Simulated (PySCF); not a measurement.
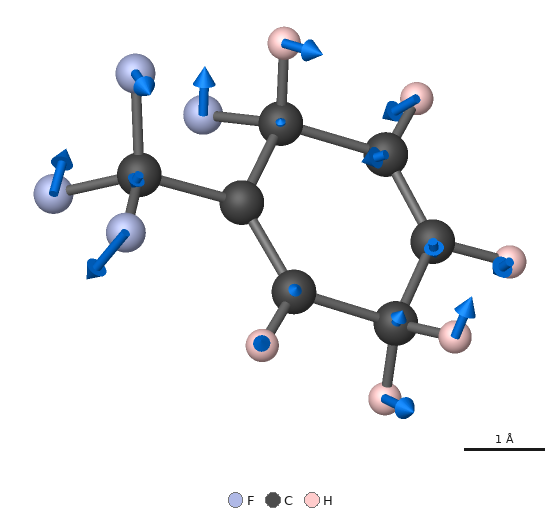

A relaxation of C₇H₆F₄. The starting structure is drawn; blue arrows show the displacements, 5 times their true length. The two geometries are superimposed by the best rigid fit.

A ball-and-stick model, seen at a tilt.

The start comes from GFN2-xTB. Its atoms were then displaced at random by about 0.01 Å.

Level of theory: PBE0-D3(BJ)/def2-SVP geometry optimisation, gas phase in PySCF. 

Q: What did the optimiser do to the structure, and how much energy did it gain?

A: The largest move after the best rigid fit is that of an F atom, 0.19 Å. By element the largest moves are F 0.19 Å, H 0.15 Å, C 0.08 Å. Near-neighbour distances that change, for instance: C–C 1.283 → 1.334 Å, C–H 1.128 → 1.094 Å, C–F 1.359 → 1.332 Å, C–C 1.513 → 1.493 Å. Bond angles that change, for instance: C–C–C 126.9° → 123.0°, C–C–H 114.2° → 117.3°, H–C–H 106.9° → 104.0°. After 12 geometry steps the energy has fallen by 4.42 kcal/mol.

Cost: the PBE0-D3(BJ)/def2-SVP geometry optimisation behind this (17 atoms in its input) needed 3.8 min (wall time) on one thread of Intel Xeon Platinum 8488C, with a peak memory of 0.79 GiB. The host was shared with other jobs.
